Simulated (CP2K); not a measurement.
# CH5GaO (SMILES C[O][GaH2]): revPBE-D3(BJ)/TZV2P-MOLOPT-PBE-GTH (core potential)

Aim: the energy change on altering one bond length of CH5GaO at revPBE-D3(BJ)/TZV2P-MOLOPT-PBE-GTH (core potential), from 2 runs. 

The calculation is run with CP2K 2026.2.

## Step 1: The system as given

CH5GaO has 8 atoms, charge 0, and is taken as a singlet. SMILES: `C[O][GaH2]`. The shape is that of a PBE0-D4/def2-TZVP optimisation.

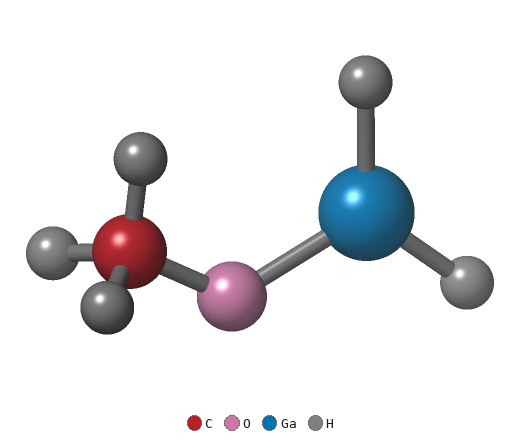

The structure, seen from a chosen angle (carbon red, oxygen pink, gallium blue, hydrogen grey).

## Step 2: A single-point energy at revPBE-D3(BJ)/TZV2P-MOLOPT-PBE-GTH (core potential)

job.inp reads:

```
&FORCE_EVAL
  METHOD QUICKSTEP
  &DFT
    BASIS_SET_FILE_NAME BASIS_MOLOPT_UZH
    POTENTIAL_FILE_NAME POTENTIAL_UZH
    CHARGE 0
    MULTIPLICITY 1
    &QS
      METHOD GPW
      EPS_DEFAULT 1.0E-10
    &END QS
    &MGRID
      CUTOFF 400
      REL_CUTOFF 50
      NGRIDS 4
    &END MGRID
    &POISSON
      PERIODIC NONE
      POISSON_SOLVER MULTIPOLE
    &END POISSON
    &SCF
      SCF_GUESS ATOMIC
      EPS_SCF 1.0E-06
      MAX_SCF 40
      &OT ON
        MINIMIZER DIIS
        PRECONDITIONER FULL_SINGLE_INVERSE
      &END OT
      &OUTER_SCF
        EPS_SCF 1.0E-06
        MAX_SCF 10
      &END OUTER_SCF
    &END SCF
    &XC
      &XC_FUNCTIONAL
        &PBE
          PARAMETRIZATION REVPBE
        &END PBE
      &END XC_FUNCTIONAL
      &VDW_POTENTIAL
        POTENTIAL_TYPE PAIR_POTENTIAL
        &PAIR_POTENTIAL
          TYPE DFTD3(BJ)
          PARAMETER_FILE_NAME dftd3.dat
          REFERENCE_FUNCTIONAL revPBE
          R_CUTOFF 15
        &END PAIR_POTENTIAL
      &END VDW_POTENTIAL
    &END XC
    &PRINT
      &MOMENTS
        PERIODIC F
        REFERENCE COM
        MAX_MOMENT 1
      &END MOMENTS
      &MO_CUBES
        NLUMO 5
        NHOMO -1
        WRITE_CUBE F
      &END MO_CUBES
      &HIRSHFELD OFF
      &END HIRSHFELD
    &END PRINT
  &END DFT
  &SUBSYS
    &CELL
      ABC [angstrom] 10.3 11.4 9.6
      PERIODIC NONE
    &END CELL
    &COORD
      C     -0.616800     0.972600    -0.422900
      O     -0.705300    -0.273500     0.213500
      Ga     0.703200    -1.302000     0.579300
      H     -1.200200     0.962000    -1.350600
      H      0.414200     1.256200    -0.676600
      H     -1.030600     1.754200     0.224300
      H      2.093900    -0.732800     0.142900
      H      0.341700    -2.636700     1.290100
    &END COORD
    &TOPOLOGY
      &CENTER_COORDINATES
      &END CENTER_COORDINATES
    &END TOPOLOGY
    &KIND C
      BASIS_SET TZV2P-MOLOPT-PBE-GTH-q4
      POTENTIAL GTH-PBE-q4
    &END KIND
    &KIND O
      BASIS_SET TZV2P-MOLOPT-PBE-GTH-q6
      POTENTIAL GTH-PBE-q6
    &END KIND
    &KIND Ga
      BASIS_SET TZV2P-MOLOPT-PBE-GTH-q13
      POTENTIAL GTH-PBE-q13
    &END KIND
    &KIND H
      BASIS_SET TZV2P-MOLOPT-PBE-GTH-q1
      POTENTIAL GTH-PBE-q1
    &END KIND
  &END SUBSYS
&END FORCE_EVAL

&GLOBAL
  PROJECT_NAME job
  RUN_TYPE ENERGY
  PRINT_LEVEL MEDIUM
&END GLOBAL
```

Run with:

```bash
$ OMP_NUM_THREADS=1 cp2k.psmp job.inp > job.out
```

What it wrote:

```text
CP2K| version string:                                       CP2K version 2026.2
[...]
 GLOBAL| Method name                                                        CP2K
[...]
 GLOBAL| Run type                                                         ENERGY
[...]
 DFT| Spin restricted Kohn-Sham (RKS) calculation                            RKS
 DFT| Multiplicity                                                             1
[...]
 DFT| Charge                                                                   0
[...]
 FUNCTIONAL| PBE:
[...]
 QS| Method:                                                                 GPW
[...]
 QS| Density cutoff [a.u.]:                                                200.0
[...]
 QS| Relative density cutoff [a.u.]:                                        25.0
[...]
                             - Atoms:                                          8
[...]
                             - Spherical basis functions:                    169
[...]
 Number of electrons:                                                         28
[...]
     1 OT DIIS     0.80E-01    3.0     0.11596034       -96.6038454610 -9.66E+01
[...]
    39 OT DIIS     0.80E-01    3.4     0.00000093       -99.3160571672 -7.79E-10
  *** SCF run converged in    39 steps ***
[...]
  Overlap energy of the core charge distribution:               0.00000105041237
  Self energy of the core charge distribution:               -159.19878089193415
  Core Hamiltonian energy:                                     47.83397352733910
  Hartree energy:                                              29.35300966641595
  Exchange-correlation energy:                                -17.29439503660369
  Dispersion energy:                                           -0.00986548283336
  Total energy:                                               -99.31605716720377
[...]
                     Mulliken Population Analysis
 #  Atom  Element  Kind  Atomic population                           Net charge
       1     C        1          3.513436                              0.486564
       2     O        2          6.678581                             -0.678581
       3     Ga       3         12.616056                              0.383944
       4     H        4          0.988965                              0.011035
       5     H        4          1.077548                             -0.077548
       6     H        4          0.989684                              0.010316
       7     H        4          1.078368                             -0.078368
       8     H        4          1.057361                             -0.057361
 # Total charge                             28.000000                  0.000000
[...]
  Dipole moment [Debye]
    X=  0.9172793E+00 Y=  0.3330758E+00 Z= -0.2752915E+00  Total=      1.0139656
[...]
 HOMO - LUMO gap [eV] :    4.462579
 ENERGY| Total FORCE_EVAL ( QS ) energy [hartree]            -99.316057167203766
[...]
```

Wall time 2.4 min (1 thread of Intel Xeon at 2.70GHz, shared host); peak memory 0.93 GiB.

## Step 3: The distorted shape at the same level

molecule.xyz reads:

```xyz
8

C     -0.441795     0.975780    -0.144614
O     -0.530295    -0.270320     0.491786
Ga     0.878205    -1.298820     0.857586
H     -1.200200     0.962000    -1.350600
H      0.589205     1.259380    -0.398314
H     -0.855595     1.757380     0.502586
H      2.268905    -0.729620     0.421186
H      0.516705    -2.633520     1.568386
```

run.inp reads:

```
&global
    project run
    run_type ENERGY
    print_level MEDIUM
&end

&force_eval
    method Quickstep
    &dft
        basis_set_file_name BASIS_MOLOPT_UZH
        potential_file_name POTENTIAL_UZH
        ! Quickstep
        &qs
            method GPW
            eps_default 1.0E-10
        &end
        ! plane-wave cutoff in Ry
        &mgrid
            cutoff 400
            rel_cutoff 50
            ngrids 4
        &end
        &poisson
            periodic NONE
            poisson_solver MULTIPOLE
        &end
        &scf
            scf_guess ATOMIC
            eps_scf 1.0E-06
            max_scf 30
            &ot
                minimizer CG
                preconditioner FULL_SINGLE_INVERSE
            &end
            &outer_scf
                eps_scf 1.0E-06
                max_scf 8
            &end
        &end
        &xc
            &xc_functional
                &pbe
                    parametrization REVPBE
                &end
            &end
            &vdw_potential
                potential_type PAIR_POTENTIAL
                &pair_potential
                    type DFTD3(BJ)
                    parameter_file_name dftd3.dat
                    reference_functional revPBE
                    r_cutoff 15
                &end
            &end
        &end
        &print
            &moments
                periodic F
                reference COM
                max_moment 1
            &end
            &mo_cubes
                nlumo 1
                nhomo -1
                write_cube F
            &end
            &hirshfeld OFF
            &end
        &end
    &end
    ! structure
    &subsys
        &cell
            abc 10.5 11.4 9.9
            periodic NONE
        &end
        &topology
            coord_file_name molecule.xyz
            coord_file_format XYZ
            &center_coordinates
            &end
        &end
        &kind C
            basis_set TZV2P-MOLOPT-PBE-GTH-q4
            potential GTH-PBE-q4
        &end
        &kind O
            basis_set TZV2P-MOLOPT-PBE-GTH-q6
            potential GTH-PBE-q6
        &end
        &kind Ga
            basis_set TZV2P-MOLOPT-PBE-GTH-q13
            potential GTH-PBE-q13
        &end
        &kind H
            basis_set TZV2P-MOLOPT-PBE-GTH-q1
            potential GTH-PBE-q1
        &end
    &end
&end
```

Run with:

```bash
$ OMP_NUM_THREADS=1 cp2k.psmp -i run.inp -o run.out
```

What it wrote, cut to the lines that bear on the results:

```text
CP2K| version string:                                       CP2K version 2026.2
[...]
 GLOBAL| Method name                                                        CP2K
[...]
 GLOBAL| Run type                                                         ENERGY
[...]
 DFT| Spin restricted Kohn-Sham (RKS) calculation                            RKS
 DFT| Multiplicity                                                             1
[...]
 DFT| Charge                                                                   0
[...]
 FUNCTIONAL| PBE:
[...]
 QS| Method:                                                                 GPW
[...]
 QS| Density cutoff [a.u.]:                                                200.0
[...]
 QS| Relative density cutoff [a.u.]:                                        25.0
[...]
                             - Atoms:                                          8
[...]
                             - Spherical basis functions:                    169
[...]
 Number of electrons:                                                         28
[...]
     1 OT CG       0.80E-01    4.9     0.11435107       -96.4905142744 -9.65E+01
[...]
     3 OT CG       0.12E+00    3.1     0.00000077       -99.2858893095 -4.79E-10
  *** SCF run converged in     3 steps ***
[...]
  Overlap energy of the core charge distribution:               0.00000077649740
  Self energy of the core charge distribution:               -159.19878089193415
  Core Hamiltonian energy:                                     47.59074083525704
  Hartree energy:                                              29.53866304103889
  Exchange-correlation energy:                                -17.20629128663214
  Dispersion energy:                                           -0.01022178372724
  Total energy:                                               -99.28588930950019
[...]
                     Mulliken Population Analysis
 #  Atom  Element  Kind  Atomic population                           Net charge
       1     C        1          3.499986                              0.500014
       2     O        2          6.683389                             -0.683389
       3     Ga       3         12.613220                              0.386780
[...]
  Dipole moment [Debye]
    X=  0.1202649E+01 Y=  0.1209746E+00 Z=  0.1605717E+00  Total=      1.2193374
[...]
 HOMO - LUMO gap [eV] :    4.277560
 ENERGY| Total FORCE_EVAL ( QS ) energy [hartree]            -99.285889309500192
[...]
```

It took 3.5 min on 1 thread of Intel Xeon at 2.70GHz, shared host; peak memory 0.95 GiB.

## Step 4: Summary of results

Level: revPBE-D3(BJ)/TZV2P-MOLOPT-PBE-GTH (core potential).

| quantity | value |
| --- | --- |
| first shape: total energy | -99.31606 Eh |
| first shape: dipole moment | 1.01 D |
| first shape: HOMO energy | -6.36 eV |
| first shape: LUMO energy | -1.89 eV |
| first shape: HOMO–LUMO gap | 4.46 eV |
| first shape: dispersion energy | -25.90 kJ/mol |
| distorted shape: total energy | -99.28589 Eh |
| distorted shape: dipole moment | 1.22 D |
| distorted shape: HOMO energy | -6.29 eV |
| distorted shape: LUMO energy | -2.02 eV |
| distorted shape: HOMO–LUMO gap | 4.28 eV |
| distorted shape: dispersion energy | -26.84 kJ/mol |
| energy change with the C1–H4 bond stretched from 1.096 to 1.425 Å | 0.821 eV |

With the C1–H4 bond stretched from 1.096 to 1.425 Å the energy rises by 0.82 eV (79.2 kJ/mol). The first shape isn't relaxed at this level, so the change isn't measured from a minimum.
